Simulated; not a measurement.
**Ionisation potential and electron affinity of SnSeS (1T monolayer)**

Wanted: ionisation potential and electron affinity of SnSeS (1T monolayer) from density functionals and G0W0.

Program: an electronic-structure code. Level of theory: density functionals and G0W0, plane waves, PAW, Coulomb interaction cut off across the vacuum. Results are calculated unless marked as measured.

**1. Set-up**

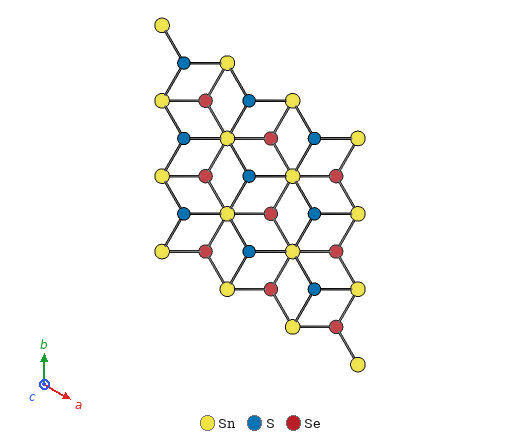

The starting structure, seen from above (tin yellow, sulfur blue, selenium red). 3×3×1 cells are drawn. Some periodic images of atoms are drawn too.

The cell holds 3 atoms: 1 Sn, 1 S and 1 Se. Cell: a = 3.697 Å, b = 3.697 Å, c = 29.300 Å, α = 90.0°, β = 90.0°, γ = 120.0°. Vacuum lies along c.

The structure was relaxed with PBEsol-D3(BJ). The runs that relaxed it are not among those shown. The Coulomb interaction is cut off across the vacuum.

**2. PBEsol, 6×6×1 mesh**

The cheap functional maps the bands first; the places of the edges decide which points the dearer methods must see.

This step: DFT, PBEsol, plane waves, PAW; PAW set soft_1.

File input.yaml:

```yaml
crystal:
  lattice:
    - [3.6969607494, 0.0, 0.0]
    - [-1.8484803747, 3.2016619258, 0.0]
    - [0.0, 0.0, 29.3]
  atoms:
    - { symbol: Sn, position: [0.0, 0.0, 0.5026077212] }
    - { symbol: S, position: [0.3333333333, 0.6666666667, 0.5523909744] }
    - { symbol: Se, position: [0.6666666667, 0.3333333333, 0.4476090256] }
  periodic: [true, true, false]
kpoints:
  mp_grid: { grid: [6, 6, 1] }
  band_path:
    path:
      - [0, 0, 0]
      - [0.5, 0, 0]
      - [0.3333333333333, 0.3333333333333, 0]
      - [0, 0, 0]
    npoints: 10
hamiltonian:
  xc: pbesol
  pseudopotentials: { kind: paw, paw: { folder: soft_1 }, xc_functional: pbe }
scf:
  occupations: { method: fermi_dirac, width: 0.02 }
  n_extra_bands: 5
output:
  eigenvalues: true
  write_density: true
  write_potential: true
  elf: true
  volumetric_format: npy
```

Run with:

```bash
$ dft run input.yaml --threads 8 --pin off --max-ram 17510MiB --backend cpu --events-out ev --progress --plain --runs-dir out
```

Numbers of over 12 decimals in the logs are rounded to 6 here.

Log:

```text
scf.n_extra_bands = 5 over 18 filled bands (N_el = 36.0): the run solves 23 bands
Engine: dft, aarch64-unknown-linux-gnu
Pseudopotentials: kind: paw
Pseudopotential: Sn, paw, valence charge 14, recommended cutoff 420 eV (normal), soft_1/Sn.paw
Pseudopotential: S, paw, valence charge 6, recommended cutoff 420 eV (normal), soft_1/S.paw
Pseudopotential: Se, paw, valence charge 16, recommended cutoff 420 eV (normal), soft_1/Se.paw
Functional definition: PBEsol
  exchange = pbesol_x
  correlation = pbesol_c
Crystal: 3 atoms, lattice volume = 346.807 Å³
Basis set: ecut = 420 eV, 6829 PW (Γ)
Bands: 23, of which v1, the nominal top of the filled ones, is band 18 counted from 1 (17 counted from 0)
Symmetry: 6 space group operations
Space group: P3m1 (ITA 156), of the structure as read, at distance tolerance 7.0e-5 Å
k-points: 7 of 36 (time reversal used)
Non-local potential: Sn, projectors of the file, l = 0: 2, l = 1: 2, l = 2: 2, l = 3: 1
Non-local potential: S, projectors of the file, l = 0: 2, l = 1: 2, l = 2: 1
Non-local potential: Se, projectors of the file, l = 0: 2, l = 1: 2, l = 2: 3, l = 3: 1
PAW form: soft (Blöchl's): semilocal exchange-correlation on the pseudo side does not see the compensation charge
PAW frozen core: Sn, regenerated for the run's functional, and the local potential with it (the file was generated under x = pbe(κ = 0.804, μ = 0.219515), c = pbe(β = 0.066725))
PAW frozen core: S, regenerated for the run's functional, and the local potential with it (the file was generated under x = pbe(κ = 0.804, μ = 0.219515), c = pbe(β = 0.066725))
PAW frozen core: Se, regenerated for the run's functional, and the local potential with it (the file was generated under x = pbe(κ = 0.804, μ = 0.219515), c = pbe(β = 0.066725))
PAW one-centre angular grid: Sn, 590 points (default); XC on 64 Gauss nodes
PAW one-centre angular grid: S, 110 points (default); XC on 64 Gauss nodes
PAW one-centre angular grid: Se, 590 points (default); XC on 64 Gauss nodes
Initial density: superposition of atomic densities (neutral atoms: chi_scale 0, normalization atom)
Initial wavefunctions: pseudopotential atomic-orbital guess
Functional: x = pbesol(κ = 0.804, μ = 0.123457), c = pbesol(β = 0.046)
SCF iter   1: F=—  HF=-12260.394046 eV  |F-HF|=—  |Δ(HF+E_count)|=         —  Δρ=1.57e-2  dr2=1.29e0  ethr=3.10e-3  ⟨swp⟩=17.4  Hψ=1447  notcnv=0
preconditioner: auto → none  [insulator: Δε(μ)=1.172 eV  Ē_g=15.852 eV  σ=0.020 eV  W_gap=1.00  n_scr=16 (ndim 8)  ℏωp=10.2 eV  f_vac=0.762  D(μ)=0.00/eV (n_scr^D=0)  ε∞_Penn≈1.4]
SCF iter   2: F=—  HF=-12260.118383 eV  |F-HF|=—  |Δ(HF+E_count)|=   2.76e-1  Δρ=8.18e-3  dr2=7.13e-1  ethr=3.10e-3  ⟨swp⟩=5.0  Hψ=431  notcnv=0  defer=7
SCF iter   3: F=—  HF=-12260.197619 eV  |F-HF|=—  |Δ(HF+E_count)|=   7.92e-2  Δρ=7.12e-3  dr2=1.74e0  ethr=1.98e-3  ⟨swp⟩=5.3  Hψ=317  notcnv=0  defer=7  recentre
SCF iter   4: F=—  HF=-12260.029787 eV  |F-HF|=—  |Δ(HF+E_count)|=   1.68e-1  Δρ=4.21e-3  dr2=1.88e-1  ethr=1.98e-3  ⟨swp⟩=4.4  Hψ=294  notcnv=0  defer=6
SCF iter   5: F=—  HF=-12260.008779 eV  |F-HF|=—  |Δ(HF+E_count)|=   2.10e-2  Δρ=1.78e-3  dr2=7.60e-3  ethr=5.22e-4  ⟨swp⟩=3.3  Hψ=261  notcnv=0  defer=6
SCF iter   6: F=—  HF=-12260.008030 eV  |F-HF|=—  |Δ(HF+E_count)|=   7.50e-4  Δρ=2.31e-4  dr2=2.30e-4  ethr=2.11e-5  ⟨swp⟩=3.4  Hψ=328  notcnv=0  defer=6
SCF iter   7: F=—  HF=-12260.008022 eV  |F-HF|=—  |Δ(HF+E_count)|=   7.90e-6  Δρ=8.21e-5  dr2=1.06e-5  ethr=6.39e-7  ⟨swp⟩=3.0  Hψ=288  notcnv=0  defer=6
SCF iter   8: F=—  HF=-12260.008007 eV  |F-HF|=—  |Δ(HF+E_count)|=   1.50e-5  Δρ=1.99e-5  dr2=2.43e-6  ethr=2.94e-8  ⟨swp⟩=3.3  Hψ=347  notcnv=0  defer=6
SCF iter   9: F=-12260.008006 eV  HF=-12260.008006 eV  |F-HF|=5.17e-9  |Δ(HF+E_count)|=   4.58e-7  Δρ=4.95e-6  dr2=5.33e-8  ethr=2.78e-10  ⟨swp⟩=13.4  Hψ=941  notcnv=0
SCF 1 converged in 9 iterations: F = -12260.008006 eV  dr2 = 5.33e-8
[...]
NSCF: frozen V_eff on 31 k-points
WARN: The output density's exchange-correlation potential varies sharply where the density is thin. Do not read a vacuum level from v_tot or v_xc, or from such a field of the output density. On a cell that repeats whose density bears no net charge and no dipole along the vacuum's axis use v_es (v_loc + v_h of the components); under efield.dipole_correction with no amplitude use v_es + v_field, which holds any externa [...]
SCF converged after 9 iterations
Free energy (F): -12260.008006 eV
Harris-Foulkes:  -12260.008006 eV  (|F-HF|=5.17e-9)
Internal energy: -12260.008006 eV  (E = F + TS)
E sigma→0 (E₀):  -12260.008006 eV
Fermi energy:    -5.645603 eV
--- Per-component energies (eV) ---
  E_band       = -980.390283
  E_kinetic    = 385.380309
  E_local      = -62340.012837  (includes V_loc(G=0)·N_el)
  E_nonlocal   = -170.927191
  E_hartree    = 30961.707637
  E_xc         = -296.535638
  E_vxc        = -252.460637  (∫ρ·V_xc dr)
  E_paw        = -6976.797226  (= ΣΔE_a)
  E_vpaw       = -525.779657  (= ΣTr[D̂ρ^β])
  E_aug_tail   = -0.000085  (compensation charges beyond the density's cutoff)
  E_ewald      = 26175.821784
  E_core_change = 1.355241  (= ΣΔE_core)
  E_smearing   = -0.000000  (= −TS)
  E_closure    = -0.000000  (closes the sum)
  Σ components = -12260.008006   (vs F -12260.008006, Δ=0.00e0)
--- Band table (eV; the first three rows and the last of 7) ---
  k-point 0: bands = [... 14 lower, -7.0471, -7.0471, -6.0781, -6.0781, -4.2634, -2.8130, -1.2580, -1.2580, ... 1 higher]
  k-point 1: bands = [... 14 lower, -7.5830, -7.4886, -7.2647, -6.1714, -3.6610, -2.0459, -0.9646 (-0.9646°), -0.6677, ... 1 higher]
  k-point 2: bands = [... 14 lower, -8.6083, -8.3516, -7.0431, -6.4390, -4.6533, -1.8075, -0.6120, -0.1124, ... 1 higher]
  k-point 6: bands = [... 14 lower, -9.9828, -9.7087, -7.2467, -7.0839, -4.0979, -0.7551, -0.6508, 0.7298, ... 1 higher]
  ° read free of the cell's end (the report's vacuum.weakly_bound_levels)
```

The job ended after 3.1 s (8 threads of Arm Neoverse V1, shared host; peak memory 0.72 GiB).

In the SCF lines HF is the Harris–Foulkes energy and dr2 the Hartree energy of the density residual, in eV; the loop may stop once dr2 is under the threshold and the program's other checks hold. Hψ counts applications of the Hamiltonian.

Numbers from this step:

* filled bands: 18
* gap: 0.8725 eV
* valence top at: Γ
* conduction bottom at: M
* least direct gap: 1.368 eV
* cell height: 29.30 Å
* thickness between outer atoms: 3.070 Å
* ionisation potential (top face): 6.234 eV
* electron affinity (top face): 5.361 eV

The gap is indirect, with the least direct gap 0.50 eV higher.

Table of planar mean of the electrostatic potential energy by height above the sheet's middle:

| height above the sheet's middle (Å) | planar mean of the electrostatic potential energy (eV) |
| --- | --- |
| -8 | -0.156 |
| -6 | -0.156 |
| -4 | -0.183 |
| -2 | -6.77 |
| 0 | -11.2 |
| 2 | -7.76 |
| 4 | 0.138 |
| 6 | 0.156 |
| 8 | 0.156 |

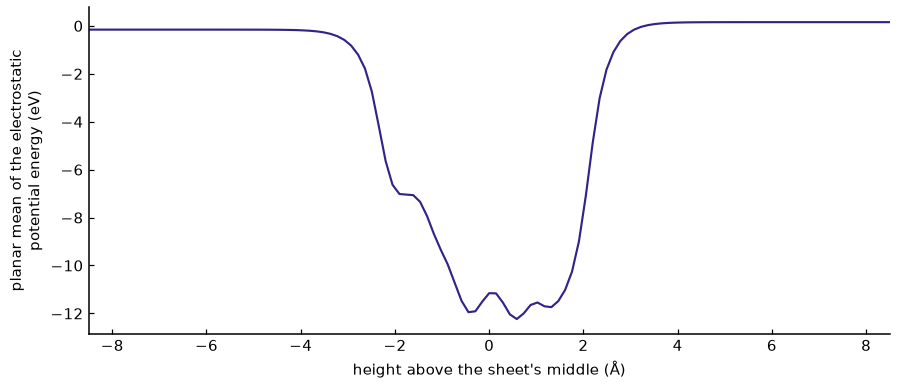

Planar mean of the electrostatic potential energy, plotted against height above the sheet's middle.

**3. HSE06, 6×6×1 mesh**

The screened hybrid is the usual rung above semilocal functionals: a quarter of exact exchange, cut off beyond a few ångström.

This step: DFT, HSE06, plane waves, PAW; PAW set soft_1.

File input.yaml:

```yaml
crystal:
  lattice:
    - [3.6969607494, 0.0, 0.0]
    - [-1.8484803747, 3.2016619258, 0.0]
    - [0.0, 0.0, 29.3]
  atoms:
    - { symbol: Sn, position: [0.0, 0.0, 0.5026077212] }
    - { symbol: S, position: [0.3333333333, 0.6666666667, 0.5523909744] }
    - { symbol: Se, position: [0.6666666667, 0.3333333333, 0.4476090256] }
  periodic: [true, true, false]
kpoints:
  mp_grid: { grid: [6, 6, 1] }
  band_path:
    path: [[0.0, 0.0, 0.0], [0.5, 0.0, 0.0], [0.3333333333, 0.3333333333, 0.0]]
    npoints: 1
hamiltonian:
  xc: hse06
  pseudopotentials: { kind: paw, paw: { folder: soft_1 } }
scf:
  occupations: { method: fixed }
  n_extra_bands: 5
output:
  eigenvalues: true
```

Log:

```text
[...]
davidson cushion auto → on  (no smearing: the cushion is to keep the highest requested band from converging to the state above it; pin scf.eigensolver.cushion to override)
Crystal: 3 atoms, lattice volume = 346.807 Å³
Basis set: ecut = 420 eV, 6829 PW (Γ)
Bands: 23, of which v1, the nominal top of the filled ones, is band 18 counted from 1 (17 counted from 0)
Symmetry: 6 space group operations
[...]
k-points: 7 of 36 (time reversal used)
[...]
iter 1 solved again at ethr=4.18e-3 eV; its pass at ethr=1.00e-1 eV (dr2=1.51e0 eV) is discarded
[...]
SCF iter   7: F=-12396.423426 eV  HF=-12396.423434 eV  |F-HF|=7.09e-6  |Δ(HF+E_count)|=   7.26e-5  Δρ=1.05e-4  dr2=3.05e-5  ethr=5.55e-7  ⟨swp⟩=4.9  Hψ=539  notcnv=0
SCF 1 stopped early in 7 iterations: F = -12396.423426 eV  dr2 = 3.05e-5
[...]
NSCF: frozen V_eff on 3 k-points
hybrid SCF converged: 2 outer / 8 inner (+7 warm-up), last move |dexx| = 8.11e-7 eV, tail = 1.22e-7 eV
Stability not checked: this state was not tested for a lower state beside it, because the functional holds exact exchange (a hybrid, or Hartree-Fock), whose exchange loop this test does not read (fock_operator; see scf.lower_state_search)
Free energy (F): -12402.623617 eV
Frozen-core exchange: fock
[...]
Internal energy: -12402.623617 eV  (E = F + TS)
E sigma→0 (E₀):  -12402.623617 eV
Fermi energy:    -6.612472 eV
[...]
--- Band table (eV; the first three rows and the last of 7) ---
  k-point 0: bands = [... 14 lower, -7.7053, -7.7053, -6.6125, -6.6125, -3.9111, -2.3716, -0.7535, -0.7535, ... 1 higher]
  k-point 1: bands = [... 14 lower, -8.2747, -8.1454, -7.9158, -6.7154, -3.3021, -1.6146, -0.5187, -0.1121, ... 1 higher]
  k-point 2: bands = [... 14 lower, -9.3826, -9.1036, -7.7143, -7.0096, -4.3643, -1.3520, -0.1990, 0.4864, ... 1 higher]
  k-point 6: bands = [... 14 lower, -10.8738, -10.5569, -7.9293, -7.7144, -3.7693, -0.2754, -0.1333, 1.3828, ... 1 higher]
  the weakly bound empty levels are not read free of the cell's end (exact_exchange)
```

Run time: 39 s. Hardware: 8 threads; peak memory 5 GiB; 4.6 min of CPU time.

Numbers from this step:

```
gap                             : 1.649 eV
valence top at                  : Γ
conduction bottom at            : M
least direct gap                : 2.195 eV
cell height                     : 29.30 Å
thickness between outer atoms   : 3.070 Å
ionisation potential (top face) : 6.776 eV
electron affinity (top face)    : 5.128 eV
exact-exchange fraction         : 0.25
```

The gap stands +0.78 eV against PBEsol.

**4. G0W0@PBEsol, 224 bands, 6×6×1 mesh**

Now the one-shot GW correction: screening in the RPA, then the self-energy of the levels asked for. This step takes PAW set soft_1 files.

This step: G0W0 on PBEsol, plane waves, PAW; PAW set soft_1.

File input.yaml:

```yaml
crystal:
  lattice:
    - [3.6969607494, 0.0, 0.0]
    - [-1.8484803747, 3.2016619258, 0.0]
    - [0.0, 0.0, 29.3]
  atoms:
    - { symbol: Sn, position: [0.0, 0.0, 0.5026077212] }
    - { symbol: S, position: [0.3333333333, 0.6666666667, 0.5523909744] }
    - { symbol: Se, position: [0.6666666667, 0.3333333333, 0.4476090256] }
  periodic: [true, true, false]
kpoints:
  mp_grid: { grid: [6, 6, 1] }
hamiltonian:
  xc: pbesol
  pseudopotentials: { kind: paw, paw: { folder: soft_1 }, xc_functional: pbe }
scf:
  occupations: { method: fixed }
gw:
  n_empty_bands: 206
  ecut_chi: 41
  qp_bands: [v2, c2]
  qp_kpoints: band_edges
  screening: { model: contour_deformation }
```

Log:

```text
[...]
Crystal: 3 atoms, lattice volume = 346.807 Å³
Basis set: ecut = 420 eV, 6829 PW (Γ)
Bands: 22, of which v1, the nominal top of the filled ones, is band 18 counted from 1 (17 counted from 0)
Symmetry: 6 space group operations
[...]
k-points: 7 of 36 (time reversal used)
[...]
1    20     -2.0458    -7.8836    -3.5391   -12.3087  0.7710    -1.1344    -1.1597  root
[...]
6    17     -7.2465   -17.3655     2.5034   -14.5317  0.7022    -7.5833    -7.5769  root
     6    18     -7.0837   -17.2334     2.2415   -14.6667  0.7149    -7.4132    -7.4089  root
     6    19     -4.0977   -11.0313    -2.9335   -14.9761  0.7429    -3.0430    -3.0864  root
     6    20     -0.7550    -7.8769    -3.8060   -12.5892  0.7555     0.1882     0.1513  root
[key lines of the parts left out:]
SCF converged after 9 iterations
Free energy (F): -12260.008006 eV
Fermi energy:    -6.077855 eV
```

The job ended after 42 s (8 threads; peak memory 3 GiB).

This step gave:

| Quantity | Value |
| --- | --- |
| bands summed | 224 |
| plane waves in the screening matrix | 181 |
| G0W0 gap on the mesh | 1.959 eV |
| k of the valence top | 0, 0, 0 |
| k of the conduction bottom | 0, -0.5, 0 |
| starting gap on the mesh | 0.8724 eV |
| least direct G0W0 gap on the computed points | 2.518 eV |

The gap on the mesh goes from 0.87 eV to 1.96 eV, a correction of +1.09 eV. Between the two edge states, bare exchange in place of the xc potential would open the gap by 5.48 eV, and correlation takes back 4.40 eV.

**5. G0W0@PBEsol, 529 bands, 6×6×1 mesh**

Another rung: the empty bands reach about as high as the screening cutoff, so the two stay in balance.

Changes to input.yaml since step 4:

```diff
@@ -17,5 +17,6 @@
   occupations: { method: fixed }
+  convergence: { dr2_threshold: 1.0e-10 }
 gw:
-  n_empty_bands: 206
-  ecut_chi: 41
+  n_empty_bands: 511
+  ecut_chi: 75.0
   qp_bands: [v2, c2]
```

Log:

```text
[...]
Crystal: 3 atoms, lattice volume = 346.807 Å³
Basis set: ecut = 420 eV, 6829 PW (Γ)
Bands: 22, of which v1, the nominal top of the filled ones, is band 18 counted from 1 (17 counted from 0)
Symmetry: 6 space group operations
[...]
k-points: 7 of 36 (time reversal used)
[...]
1    20     -2.0458    -7.8837    -3.7617   -12.3088  0.7698    -1.3697    -1.3823  root
[...]
6    17     -7.2466   -17.3655     2.2604   -14.5318  0.6965    -7.8336    -7.8199  root
     6    18     -7.0838   -17.2334     1.9904   -14.6667  0.7098    -7.6737    -7.6601  root
     6    19     -4.0978   -11.0314    -3.2207   -14.9762  0.7381    -3.3548    -3.3737  root
     6    20     -0.7550    -7.8769    -4.0416   -12.5893  0.7517    -0.0657    -0.0843  root
[key lines of the parts left out:]
SCF converged after 12 iterations
Free energy (F): -12260.008006 eV
Fermi energy:    -6.078010 eV
```

Run time: 4.4 min. Hardware: 8 threads; peak memory 8.6 GiB.

Numbers from this step:

| Quantity | Value |
| --- | --- |
| bands summed | 529 |
| plane waves in the screening matrix | 539 |
| G0W0 gap on the mesh | 1.995 eV |
| k of the valence top | 0, 0, 0 |
| k of the conduction bottom | 0, -0.5, 0 |
| starting gap on the mesh | 0.8725 eV |
| least direct G0W0 gap on the computed points | 2.523 eV |

Against the run with 6×6×1 mesh, 206 empty bands, screening to 41 eV, PAW set soft_1 files, the gap moves by +0.04 eV.

**6. Edges on one scale**

Energies in eV below the vacuum level of the top face. Times are wall times on 8 threads of Arm Neoverse V1, shared host, good to a factor of about two.

| level | mesh | ionisation potential | electron affinity | difference | time |
| --- | --- | --- | --- | --- | --- |
| PBEsol | 6×6×1 | 6.23 | 5.36 | 0.87 | 3.1 s |
| HSE06 | 6×6×1 | 6.78 | 5.13 | 1.65 | 39 s |
| G0W0@PBEsol, 224 bands | 6×6×1 | 6.40 | 4.44 | 1.96 | 42 s |
| G0W0@PBEsol, 529 bands | 6×6×1 | 6.71 | 4.71 | 2.00 | 4.4 min |

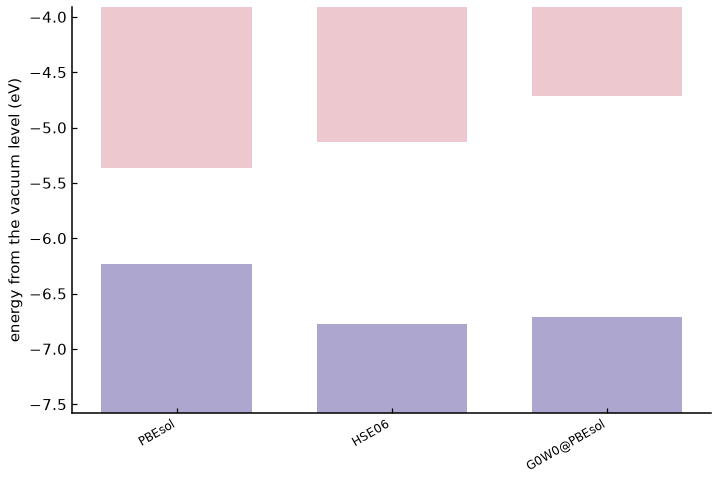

Valence (lower) and conduction (upper) bands against the vacuum level.

**7. Summary of results**

- PBEsol: IP 6.23 eV, EA 5.36 eV
- HSE06: IP 6.78 eV, EA 5.13 eV
- G0W0@PBEsol, 529 bands (short of the band limit): IP 6.71 eV, EA 4.71 eV
- estimated G0W0 limit: IP 6.93 eV, EA 4.91 eV
- known limits: not at the basis limit; coarse mesh for a sheet; no spin-orbit coupling

In words: From 224 to 529 bands the ionisation potential grows by +0.31 eV while the gap changes by +0.04 eV. A line in one over the bands estimates limits of 6.93 eV and 4.91 eV. Against PBEsol, G0W0 at that limit moves the valence edge by −0.70 eV and the conduction edge by +0.45 eV. The sheet has a dipole: the vacuum levels of its two faces differ (by 0.31 eV in one of the runs), so the bottom face's values shift. Absolute G0W0 levels, the valence edge above all, usually converge more slowly with bands than the gap, and all values hold for this one mesh. The mesh in the plane is coarse for a sheet; gap and any exciton binding can still move on denser ones. The many-body steps are scalar-relativistic: spin-orbit coupling is not in them.

[Paths, hosts, dates, memory and timing lines, banners, echoed tables and standing remarks are left out of the program output.]

[Logs are printed without paths, hosts, clocks, repeated set-up lines and the standing remarks that a program may print on its own settings, such as how far it seeks lower states.]

[Runs of the session that timed out or met a known fault of the program may be left out.]

[Cells called generated may have been cut or substituted from an entry of the Crystallography Open Database or the Materials Project.]

[Hosts, paths, dates, database ids (printed as entryN), source tags and the programs' standing remarks are cut or masked in the printed files.]
